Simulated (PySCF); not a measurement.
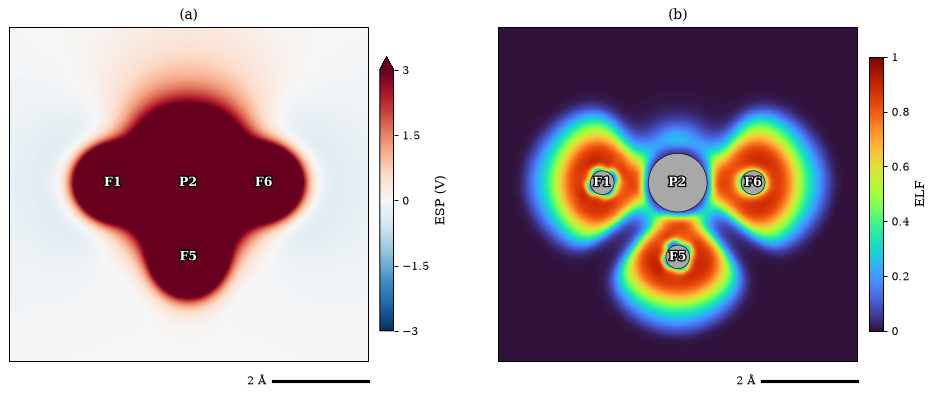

The picture shows: F5P. (a) electrostatic potential; (b) electron localisation function on the plane of atoms F5, P2 and F6. Grey discs cover the atomic cores in the ELF map.

Geometry: PBE0-D3(BJ)/def2-SVP.

Method: CAM-B3LYP/def2-SVPD, SCF density, gas phase in PySCF 2.14.0.

The calculation's input:

```
{"job": {"kind": "uv", "xc": "CAM-B3LYP", "basis": "def2-SVPD", "ip": true, "dynamic": false}, "charge": 0, "multiplicity": 1}
F      0.642192    -0.573848    -1.352234
P      0.003159    -0.005279    -0.007503
F      1.110093     1.104259     0.049107
F      0.243866    -1.388688     0.691525
F     -1.344156     0.268130    -0.762575
F     -0.635778     0.563869     1.337118
```

Run with:

```sh
OMP_NUM_THREADS=1 python probes_run.py task.json out
```

Interpret the plot.

Answer.
- Atoms in the plane: F and P.
- P–F (1.59 Å): the ELF peaks at about 0.85 between the atoms, as expected for a polar covalent bond.
- The ELF also peaks beside F5, F1 and F6, away from the bonds: lone-pair regions.
- Outside the dense part of the molecule the potential is most negative (−0.3 V) near F1 and F6.

Cost: the TDDFT CAM-B3LYP/def2-SVPD run behind this (6 atoms in its input) took 83 s of wall time on one thread of Arm Neoverse V2, with a peak memory of 0.63 GiB. The host was shared with other jobs, which can slow a run.
